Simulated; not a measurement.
**Molecular dynamics, with input and output: C₂H₈ClNO₂Si (part 1 of 3)**

System: C₂H₈ClNO₂Si.
Method: RKS PBE0-D4/STO-3G.

It belongs to a series of runs on one base structure; here: dynamics from the start.

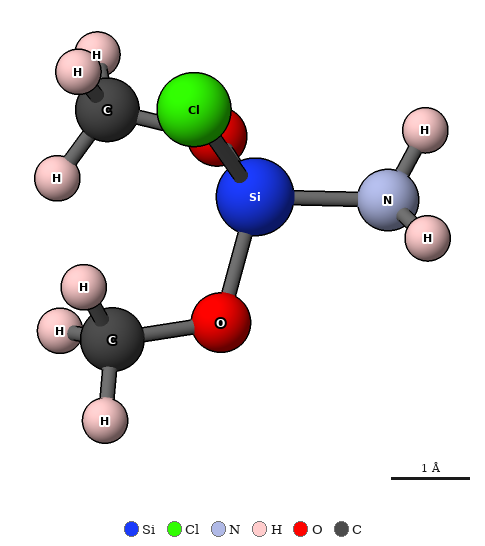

Fig. 1: The starting structure (ball-and-stick view, seen at a tilt).

### Input
```yaml
crystal:
  periodic: [false, false, false]
  atoms:
    - { symbol: Si, position_ang: [0.086174, -0.125686, -0.222648] }
    - { symbol: Cl, position_ang: [-0.251052, 0.230456, 1.861933] }
    - { symbol: "N", position_ang: [1.709164, 0.033366, -0.740329] }
    - { symbol: H, position_ang: [2.389555, -0.654886, -0.373289] }
    - { symbol: H, position_ang: [2.127135, 0.979105, -0.69278] }
    - { symbol: O, position_ang: [-0.741014, 1.072637, -1.079198] }
    - { symbol: C, position_ang: [-2.117799, 1.283077, -0.673515] }
    - { symbol: H, position_ang: [-2.24227, 1.359319, 0.425544] }
    - { symbol: H, position_ang: [-2.449492, 2.237391, -1.121214] }
    - { symbol: H, position_ang: [-2.797426, 0.487302, -1.041969] }
    - { symbol: O, position_ang: [-0.290642, -1.744089, -0.528789] }
    - { symbol: C, position_ang: [-1.557932, -2.195605, 0.014663] }
    - { symbol: H, position_ang: [-1.706483, -1.903966, 1.074019] }
    - { symbol: H, position_ang: [-2.427871, -1.828382, -0.567916] }
    - { symbol: H, position_ang: [-1.563148, -3.299338, -0.039412] }
basis:
  gaussian: { orbitals: STO-3G }
hamiltonian:
  xc: pbe0
  dispersion: d4
md:
  timestep: 0.5
  n_steps: 150
  ensemble: nvt_nose_hoover
  temperature: 100.0
  initial_velocities: maxwell_boltzmann
  seed: 188887
  masses: [{ species: H, mass: 2.014 }]
```

Run on 1 thread of AMD EPYC (Zen 5), 32 GiB of memory available, shared host.

Command:
```bash
dft run input.yaml --threads 1 --pin off --max-ram 2048MiB --backend cpu --events-out ev --progress --plain --runs-dir out
```

### What the program printed
```
Engine: dft, x86_64-unknown-linux-gnu
Functional definition: PBE0
  parameter a = 0.25
  parameter kappa = 0.804
  parameter beta = 0.06672455060314922
  exchange = (1 - a)*pbe_x(kappa = kappa, mu = beta*pi^2/3) + a*exact_x
  correlation = pbe_c(beta = beta)
735 factors; integrals over basis functions are off by at most 9.8e-6 eV
mean field evaluation 1: about -27843.2979 eV, gradient 3.4e1 eV
mean field evaluation 2: about -27843.5462 eV, gradient 3.6e1 eV
mean field evaluation 4: about -27847.3542 eV, gradient 6.7e-1 eV
mean field evaluation 8: about -27847.3186 eV, gradient 1.5e-2 eV
mean field -27847.31864616 eV, -1023.3700846558 hartree, gradient 3.3e-6 eV, S^2 0.000000; 0 other end points of the search recorded, 0 dependent functions left out
the calculation of the forces begins
reference -27847.31866824 eV, -1023.3700854674 hartree; 37, 37 occupied and 14, 14 virtual orbitals, 735 factors
md step     0: t =     0.00 fs  T =   100.0 K  F+E_penalty+E_count = -27847.65885509 eV  E_kin = 0.168038 eV  conserved = -27847.49081709 eV  (23 SCF iters)
these checks for a lower state are left out or cut short: starts, cluster_reference, orbital_swaps, neighbouring_geometries, increment
735 factors; integrals over basis functions are off by at most 9.8e-6 eV
mean field evaluation 16: about -27847.3531 eV, gradient 3.7e-1 eV
mean field -27847.31571381 eV, -1023.3699768939 hartree, gradient 1.2e-5 eV, S^2 0.000000; 0 other end points of the search recorded, 0 dependent functions left out
the calculation of the forces begins
reference -27847.31573589 eV, -1023.3699777055 hartree; 37, 37 occupied and 14, 14 virtual orbitals, 735 factors
md step     1: t =     0.50 fs  T =    98.2 K  F+E_penalty+E_count = -27847.65580227 eV  E_kin = 0.165038 eV  conserved = -27847.49076391 eV  (22 SCF iters)
[... from here on the SCF iterations and repeated set-up lines of each step are left out, up to the last step ...]
md step     2: t =     1.00 fs  T =    93.3 K  F+E_penalty+E_count = -27847.64741303 eV  E_kin = 0.156770 eV  conserved = -27847.49064336 eV  (21 SCF iters)
md step     3: t =     1.50 fs  T =    86.3 K  F+E_penalty+E_count = -27847.63554998 eV  E_kin = 0.145062 eV  conserved = -27847.49048898 eV  (21 SCF iters)
md step     4: t =     2.00 fs  T =    78.7 K  F+E_penalty+E_count = -27847.62262507 eV  E_kin = 0.132289 eV  conserved = -27847.49033872 eV  (21 SCF iters)
md step     5: t =     2.50 fs  T =    71.9 K  F+E_penalty+E_count = -27847.61100241 eV  E_kin = 0.120782 eV  conserved = -27847.49022558 eV  (21 SCF iters)
md step     6: t =     3.00 fs  T =    66.8 K  F+E_penalty+E_count = -27847.60247035 eV  E_kin = 0.112308 eV  conserved = -27847.49017169 eV  (22 SCF iters)
md step     7: t =     3.50 fs  T =    64.1 K  F+E_penalty+E_count = -27847.59788598 eV  E_kin = 0.107717 eV  conserved = -27847.49018464 eV  (21 SCF iters)
md step     8: t =     4.00 fs  T =    63.6 K  F+E_penalty+E_count = -27847.59705044 eV  E_kin = 0.106816 eV  conserved = -27847.49025715 eV  (22 SCF iters)
md step     9: t =     4.50 fs  T =    64.6 K  F+E_penalty+E_count = -27847.59882384 eV  E_kin = 0.108487 eV  conserved = -27847.49036916 eV  (21 SCF iters)
md step    10: t =     5.00 fs  T =    66.1 K  F+E_penalty+E_count = -27847.60144592 eV  E_kin = 0.110998 eV  conserved = -27847.49049192 eV  (20 SCF iters)
md step    11: t =     5.50 fs  T =    66.9 K  F+E_penalty+E_count = -27847.60299568 eV  E_kin = 0.112460 eV  conserved = -27847.49059347 eV  (21 SCF iters)
md step    12: t =     6.00 fs  T =    66.3 K  F+E_penalty+E_count = -27847.60190075 eV  E_kin = 0.111329 eV  conserved = -27847.49064488 eV  (20 SCF iters)
md step    13: t =     6.50 fs  T =    63.6 K  F+E_penalty+E_count = -27847.59739194 eV  E_kin = 0.106855 eV  conserved = -27847.49062772 eV  (20 SCF iters)
md step    14: t =     7.00 fs  T =    59.1 K  F+E_penalty+E_count = -27847.58978644 eV  E_kin = 0.099354 eV  conserved = -27847.49054066 eV  (21 SCF iters)
md step    15: t =     7.50 fs  T =    53.7 K  F+E_penalty+E_count = -27847.58049513 eV  E_kin = 0.090219 eV  conserved = -27847.49040365 eV  (21 SCF iters)
md step    16: t =     8.00 fs  T =    48.6 K  F+E_penalty+E_count = -27847.57169796 eV  E_kin = 0.081588 eV  conserved = -27847.49025547 eV  (20 SCF iters)
md step    17: t =     8.50 fs  T =    45.1 K  F+E_penalty+E_count = -27847.56573296 eV  E_kin = 0.075755 eV  conserved = -27847.49014300 eV  (21 SCF iters)
md step    18: t =     9.00 fs  T =    44.3 K  F+E_penalty+E_count = -27847.56436872 eV  E_kin = 0.074450 eV  conserved = -27847.49010387 eV  (20 SCF iters)
md step    19: t =     9.50 fs  T =    46.6 K  F+E_penalty+E_count = -27847.56821785 eV  E_kin = 0.078274 eV  conserved = -27847.49015262 eV  (21 SCF iters)
md step    20: t =    10.00 fs  T =    51.5 K  F+E_penalty+E_count = -27847.57651727 eV  E_kin = 0.086479 eV  conserved = -27847.49027354 eV  (21 SCF iters)
md step    21: t =    10.50 fs  T =    57.8 K  F+E_penalty+E_count = -27847.58736846 eV  E_kin = 0.097208 eV  conserved = -27847.49042798 eV  (24 SCF iters)
md step    22: t =    11.00 fs  T =    64.3 K  F+E_penalty+E_count = -27847.59833428 eV  E_kin = 0.108071 eV  conserved = -27847.49056960 eV  (21 SCF iters)
md step    23: t =    11.50 fs  T =    69.5 K  F+E_penalty+E_count = -27847.60715918 eV  E_kin = 0.116848 eV  conserved = -27847.49066073 eV  (22 SCF iters)
md step    24: t =    12.00 fs  T =    72.6 K  F+E_penalty+E_count = -27847.61236245 eV  E_kin = 0.122078 eV  conserved = -27847.49068288 eV  (22 SCF iters)
md step    25: t =    12.50 fs  T =    73.4 K  F+E_penalty+E_count = -27847.61353859 eV  E_kin = 0.123350 eV  conserved = -27847.49063903 eV  (22 SCF iters)
md step    26: t =    13.00 fs  T =    72.2 K  F+E_penalty+E_count = -27847.61132224 eV  E_kin = 0.121276 eV  conserved = -27847.49054937 eV  (21 SCF iters)
md step    27: t =    13.50 fs  T =    69.7 K  F+E_penalty+E_count = -27847.60708042 eV  E_kin = 0.117193 eV  conserved = -27847.49044341 eV  (22 SCF iters)
md step    28: t =    14.00 fs  T =    67.1 K  F+E_penalty+E_count = -27847.60245433 eV  E_kin = 0.112714 eV  conserved = -27847.49035045 eV  (22 SCF iters)
md step    29: t =    14.50 fs  T =    65.0 K  F+E_penalty+E_count = -27847.59889249 eV  E_kin = 0.109262 eV  conserved = -27847.49029344 eV  (22 SCF iters)
md step    30: t =    15.00 fs  T =    64.1 K  F+E_penalty+E_count = -27847.59728812 eV  E_kin = 0.107722 eV  conserved = -27847.49028362 eV  (21 SCF iters)
md step    31: t =    15.50 fs  T =    64.4 K  F+E_penalty+E_count = -27847.59779636 eV  E_kin = 0.108249 eV  conserved = -27847.49031978 eV  (22 SCF iters)
md step    32: t =    16.00 fs  T =    65.6 K  F+E_penalty+E_count = -27847.59984875 eV  E_kin = 0.110290 eV  conserved = -27847.49039019 eV  (21 SCF iters)
md step    33: t =    16.50 fs  T =    67.1 K  F+E_penalty+E_count = -27847.60233848 eV  E_kin = 0.112755 eV  conserved = -27847.49047581 eV  (21 SCF iters)
md step    34: t =    17.00 fs  T =    68.0 K  F+E_penalty+E_count = -27847.60392420 eV  E_kin = 0.114327 eV  conserved = -27847.49055419 eV  (21 SCF iters)
md step    35: t =    17.50 fs  T =    67.7 K  F+E_penalty+E_count = -27847.60338775 eV  E_kin = 0.113808 eV  conserved = -27847.49060381 eV  (21 SCF iters)
md step    36: t =    18.00 fs  T =    65.7 K  F+E_penalty+E_count = -27847.59997682 eV  E_kin = 0.110460 eV  conserved = -27847.49060834 eV  (20 SCF iters)
md step    37: t =    18.50 fs  T =    62.0 K  F+E_penalty+E_count = -27847.59365891 eV  E_kin = 0.104255 eV  conserved = -27847.49056165 eV  (21 SCF iters)
md step    38: t =    19.00 fs  T =    57.1 K  F+E_penalty+E_count = -27847.58520857 eV  E_kin = 0.095959 eV  conserved = -27847.49047178 eV  (20 SCF iters)
md step    39: t =    19.50 fs  T =    51.8 K  F+E_penalty+E_count = -27847.57606850 eV  E_kin = 0.086989 eV  conserved = -27847.49036204 eV  (21 SCF iters)
md step    40: t =    20.00 fs  T =    47.0 K  F+E_penalty+E_count = -27847.56797767 eV  E_kin = 0.079052 eV  conserved = -27847.49026574 eV  (21 SCF iters)
md step    41: t =    20.50 fs  T =    43.8 K  F+E_penalty+E_count = -27847.56245169 eV  E_kin = 0.073631 eV  conserved = -27847.49021498 eV  (21 SCF iters)
md step    42: t =    21.00 fs  T =    42.6 K  F+E_penalty+E_count = -27847.56028772 eV  E_kin = 0.071508 eV  conserved = -27847.49022763 eV  (21 SCF iters)
md step    43: t =    21.50 fs  T =    43.1 K  F+E_penalty+E_count = -27847.56129214 eV  E_kin = 0.072497 eV  conserved = -27847.49029886 eV  (21 SCF iters)
md step    44: t =    22.00 fs  T =    44.9 K  F+E_penalty+E_count = -27847.56435635 eV  E_kin = 0.075517 eV  conserved = -27847.49040255 eV  (23 SCF iters)
md step    45: t =    22.50 fs  T =    47.0 K  F+E_penalty+E_count = -27847.56785864 eV  E_kin = 0.078984 eV  conserved = -27847.49050161 eV  (19 SCF iters)
md step    46: t =    23.00 fs  T =    48.4 K  F+E_penalty+E_count = -27847.57023234 eV  E_kin = 0.081364 eV  conserved = -27847.49056416 eV  (20 SCF iters)
md step    47: t =    23.50 fs  T =    48.6 K  F+E_penalty+E_count = -27847.57047362 eV  E_kin = 0.081669 eV  conserved = -27847.49057229 eV  (21 SCF iters)
md step    48: t =    24.00 fs  T =    47.5 K  F+E_penalty+E_count = -27847.56842141 eV  E_kin = 0.079734 eV  conserved = -27847.49052796 eV  (21 SCF iters)
md step    49: t =    24.50 fs  T =    45.3 K  F+E_penalty+E_count = -27847.56473515 eV  E_kin = 0.076200 eV  conserved = -27847.49044939 eV  (20 SCF iters)
md step    50: t =    25.00 fs  T =    43.0 K  F+E_penalty+E_count = -27847.56061683 eV  E_kin = 0.072239 eV  conserved = -27847.49036361 eV  (21 SCF iters)
md step    51: t =    25.50 fs  T =    41.2 K  F+E_penalty+E_count = -27847.55739525 eV  E_kin = 0.069155 eV  conserved = -27847.49029654 eV  (21 SCF iters)
md step    52: t =    26.00 fs  T =    40.5 K  F+E_penalty+E_count = -27847.55611724 eV  E_kin = 0.067978 eV  conserved = -27847.49026598 eV  (21 SCF iters)
md step    53: t =    26.50 fs  T =    41.2 K  F+E_penalty+E_count = -27847.55726284 eV  E_kin = 0.069184 eV  conserved = -27847.49027769 eV  (20 SCF iters)
md step    54: t =    27.00 fs  T =    43.2 K  F+E_penalty+E_count = -27847.56064717 eV  E_kin = 0.072597 eV  conserved = -27847.49032603 eV  (21 SCF iters)
md step    55: t =    27.50 fs  T =    46.1 K  F+E_penalty+E_count = -27847.56550478 eV  E_kin = 0.077467 eV  conserved = -27847.49039708 eV  (21 SCF iters)
md step    56: t =    28.00 fs  T =    49.2 K  F+E_penalty+E_count = -27847.57070642 eV  E_kin = 0.082684 eV  conserved = -27847.49047337 eV  (20 SCF iters)
md step    57: t =    28.50 fs  T =    51.8 K  F+E_penalty+E_count = -27847.57503768 eV  E_kin = 0.087051 eV  conserved = -27847.49053761 eV  (20 SCF iters)
md step    58: t =    29.00 fs  T =    53.3 K  F+E_penalty+E_count = -27847.57747928 eV  E_kin = 0.089561 eV  conserved = -27847.49057524 eV  (20 SCF iters)
md step    59: t =    29.50 fs  T =    53.3 K  F+E_penalty+E_count = -27847.57744425 eV  E_kin = 0.089635 eV  conserved = -27847.49057575 eV  (21 SCF iters)
md step    60: t =    30.00 fs  T =    51.9 K  F+E_penalty+E_count = -27847.57494076 eV  E_kin = 0.087281 eV  conserved = -27847.49053601 eV  (21 SCF iters)
md step    61: t =    30.50 fs  T =    49.5 K  F+E_penalty+E_count = -27847.57061972 eV  E_kin = 0.083143 eV  conserved = -27847.49046182 eV  (22 SCF iters)
md step    62: t =    31.00 fs  T =    46.7 K  F+E_penalty+E_count = -27847.56567241 eV  E_kin = 0.078393 eV  conserved = -27847.49036995 eV  (21 SCF iters)
md step    63: t =    31.50 fs  T =    44.3 K  F+E_penalty+E_count = -27847.56155704 eV  E_kin = 0.074462 eV  conserved = -27847.49028639 eV  (21 SCF iters)
md step    64: t =    32.00 fs  T =    43.2 K  F+E_penalty+E_count = -27847.55958855 eV  E_kin = 0.072641 eV  conserved = -27847.49023912 eV  (21 SCF iters)
md step    65: t =    32.50 fs  T =    43.8 K  F+E_penalty+E_count = -27847.56050260 eV  E_kin = 0.073648 eV  conserved = -27847.49024815 eV  (22 SCF iters)
md step    66: t =    33.00 fs  T =    46.0 K  F+E_penalty+E_count = -27847.56415327 eV  E_kin = 0.077338 eV  conserved = -27847.49031509 eV  (21 SCF iters)
md step    67: t =    33.50 fs  T =    49.2 K  F+E_penalty+E_count = -27847.56949291 eV  E_kin = 0.082689 eV  conserved = -27847.49042018 eV  (24 SCF iters)
md step    68: t =    34.00 fs  T =    52.4 K  F+E_penalty+E_count = -27847.57487898 eV  E_kin = 0.088092 eV  conserved = -27847.49052863 eV  (22 SCF iters)
md step    69: t =    34.50 fs  T =    54.7 K  F+E_penalty+E_count = -27847.57861390 eV  E_kin = 0.091888 eV  conserved = -27847.49060327 eV  (21 SCF iters)
md step    70: t =    35.00 fs  T =    55.3 K  F+E_penalty+E_count = -27847.57951894 eV  E_kin = 0.092918 eV  conserved = -27847.49061898 eV  (22 SCF iters)
md step    71: t =    35.50 fs  T =    54.1 K  F+E_penalty+E_count = -27847.57732537 eV  E_kin = 0.090914 eV  conserved = -27847.49057163 eV  (22 SCF iters)
md step    72: t =    36.00 fs  T =    51.5 K  F+E_penalty+E_count = -27847.57274332 eV  E_kin = 0.086565 eV  conserved = -27847.49047868 eV  (21 SCF iters)
md step    73: t =    36.50 fs  T =    48.4 K  F+E_penalty+E_count = -27847.56719609 eV  E_kin = 0.081259 eV  conserved = -27847.49037195 eV  (22 SCF iters)
md step    74: t =    37.00 fs  T =    45.6 K  F+E_penalty+E_count = -27847.56232990 eV  E_kin = 0.076607 eV  conserved = -27847.49028604 eV  (22 SCF iters)
md step    75: t =    37.50 fs  T =    44.0 K  F+E_penalty+E_count = -27847.55947989 eV  E_kin = 0.073922 eV  conserved = -27847.49024583 eV  (21 SCF iters)
md step    76: t =    38.00 fs  T =    43.9 K  F+E_penalty+E_count = -27847.55927741 eV  E_kin = 0.073831 eV  conserved = -27847.49025966 eV  (21 SCF iters)
md step    77: t =    38.50 fs  T =    45.3 K  F+E_penalty+E_count = -27847.56151169 eV  E_kin = 0.076135 eV  conserved = -27847.49031874 eV  (22 SCF iters)
md step    78: t =    39.00 fs  T =    47.6 K  F+E_penalty+E_count = -27847.56525817 eV  E_kin = 0.079934 eV  conserved = -27847.49040247 eV  (21 SCF iters)
md step    79: t =    39.50 fs  T =    49.9 K  F+E_penalty+E_count = -27847.56919434 eV  E_kin = 0.083932 eV  conserved = -27847.49048668 eV  (22 SCF iters)
md step    80: t =    40.00 fs  T =    51.7 K  F+E_penalty+E_count = -27847.57198081 eV  E_kin = 0.086809 eV  conserved = -27847.49055030 eV  (22 SCF iters)
md step    81: t =    40.50 fs  T =    52.1 K  F+E_penalty+E_count = -27847.57260024 eV  E_kin = 0.087559 eV  conserved = -27847.49057903 eV  (21 SCF iters)
md step    82: t =    41.00 fs  T =    51.0 K  F+E_penalty+E_count = -27847.57059091 eV  E_kin = 0.085723 eV  conserved = -27847.49056658 eV  (22 SCF iters)
md step    83: t =    41.50 fs  T =    48.5 K  F+E_penalty+E_count = -27847.56615271 eV  E_kin = 0.081495 eV  conserved = -27847.49051444 eV  (22 SCF iters)
md step    84: t =    42.00 fs  T =    45.0 K  F+E_penalty+E_count = -27847.56012343 eV  E_kin = 0.075698 eV  conserved = -27847.49043220 eV  (22 SCF iters)
md step    85: t =    42.50 fs  T =    41.4 K  F+E_penalty+E_count = -27847.55382207 eV  E_kin = 0.069633 eV  conserved = -27847.49033698 eV  (22 SCF iters)
md step    86: t =    43.00 fs  T =    38.6 K  F+E_penalty+E_count = -27847.54876371 eV  E_kin = 0.064791 eV  conserved = -27847.49025325 eV  (22 SCF iters)
md step    87: t =    43.50 fs  T =    37.2 K  F+E_penalty+E_count = -27847.54626987 eV  E_kin = 0.062473 eV  conserved = -27847.49020593 eV  (22 SCF iters)
md step    88: t =    44.00 fs  T =    37.7 K  F+E_penalty+E_count = -27847.54706619 eV  E_kin = 0.063387 eV  conserved = -27847.49021618 eV  (22 SCF iters)
md step    89: t =    44.50 fs  T =    40.1 K  F+E_penalty+E_count = -27847.55098341 eV  E_kin = 0.067370 eV  conserved = -27847.49028624 eV  (21 SCF iters)
```

Run time: the PBE0-D4/STO-3G dynamics run behind this (15 atoms in its input) took 4.3 min of wall time on one thread of AMD EPYC 9R45 (Zen 5). The machine was shared with other jobs. The program was a development build.
